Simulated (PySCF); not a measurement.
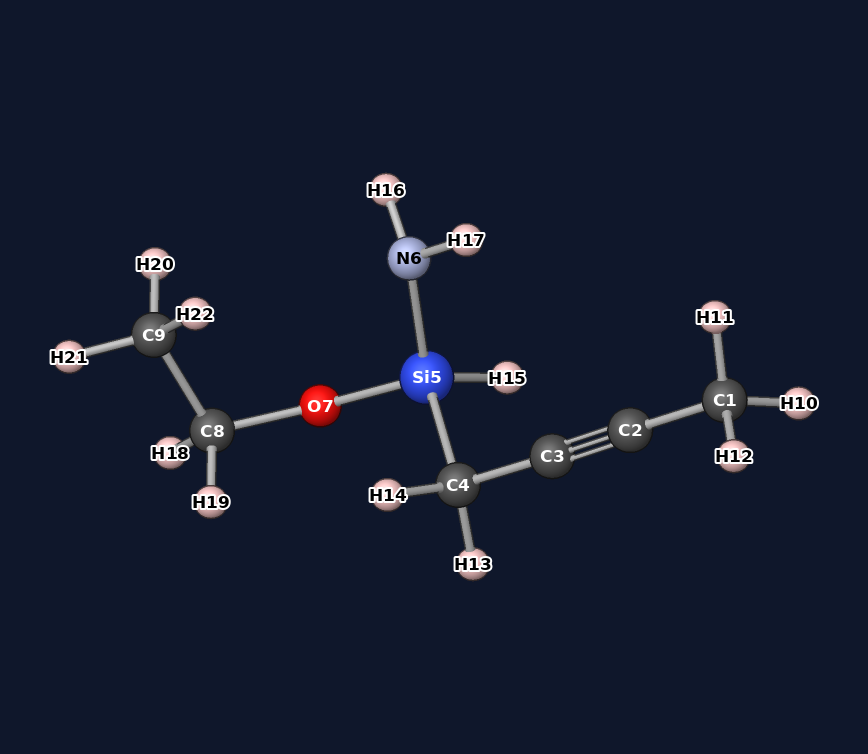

The questions are on isotropic NMR shieldings of the C atoms. Computed geometry: GFN2-xTB optimisation. No frequency run is at hand to confirm it as a minimum. Method: GIAO PBE0/pcSseg-1 NMR shielding, non-relativistic, gas phase (PySCF 2.14.0).

Question: Which C atom is the most shielded (lowest chemical shift)?

Answer: C1 (182.0 ppm).

Question: Which C atom is the least shielded (highest chemical shift)?

Answer: C3 (106.1 ppm).

Question: How wide is the range of C shifts?

Answer: 75.9 ppm.

List the isotropic NMR shieldings of the C atoms.

```json
{"atom": "C1", "σ (ppm)": "182.0"}
{"atom": "C2", "σ (ppm)": "106.4"}
{"atom": "C3", "σ (ppm)": "106.1"}
{"atom": "C4", "σ (ppm)": "181.4"}
{"atom": "C8", "σ (ppm)": "123.4"}
{"atom": "C9", "σ (ppm)": "164.8"}
```

The geometry is semi-empirical. Around Si such bond lengths and angles can be off by a tenth of an ångström or more and by several degrees, and values that hang on the shape move with them.

The PBE0/pcSseg-1 NMR shielding run behind this (22 atoms in its input) took 94 s of wall time on one thread of Arm Neoverse N1, with a peak memory of 1.1 GiB. The host was shared with other jobs, which can slow a run.
